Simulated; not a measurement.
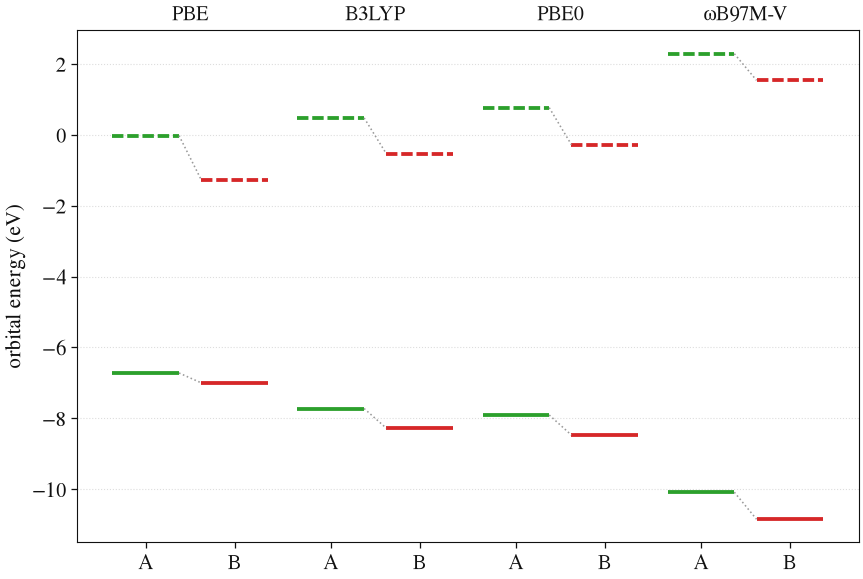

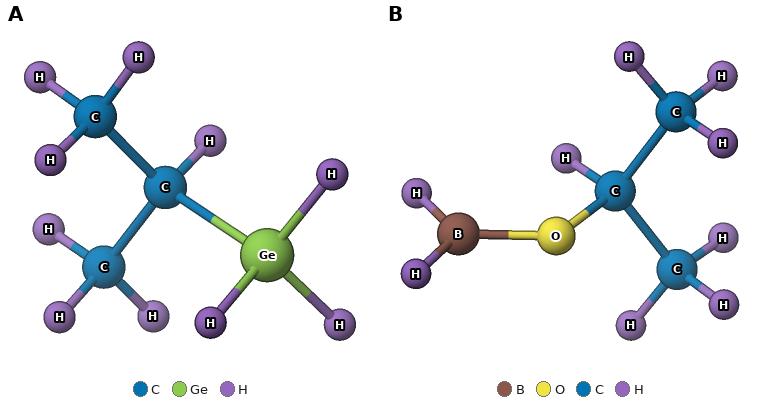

One change: A, C₃H₁₀Ge (SMILES C[CH](C)[GeH3]), becomes B, C₃H₉BO (SMILES BOC(C)C). GeH₃ on C is replaced by BH₂O (bound through O). HOMO (solid) and LUMO (dashed) computed in def2-TZVPP at PBE0-D4/def2-TZVP geometries, both minima by their frequencies, gas phase. Empty levels above zero depend strongly on the basis.

What does the change do to HOMO and LUMO?

PBE: the HOMO falls by 0.28 eV, the LUMO falls by 1.25 eV, and the separation goes from 6.70 to 5.73 eV. B3LYP: the HOMO falls by 0.56 eV, the LUMO falls by 1.01 eV, and the separation goes from 8.20 to 7.74 eV. PBE0: the HOMO falls by 0.57 eV, the LUMO falls by 1.05 eV, and the separation goes from 8.67 to 8.19 eV. ωB97M-V: the HOMO falls by 0.76 eV, the LUMO falls by 0.75 eV, and the separation goes from 12.37 to 12.38 eV.

Do the functionals agree on the effect?

They agree on the direction for both levels; the HOMO shift lies between −0.76 and −0.28 eV and the LUMO shift between −1.25 and −0.75 eV, while the separations themselves differ by up to 6.7 eV between functionals.

Note: one conformer of each flexible molecule.
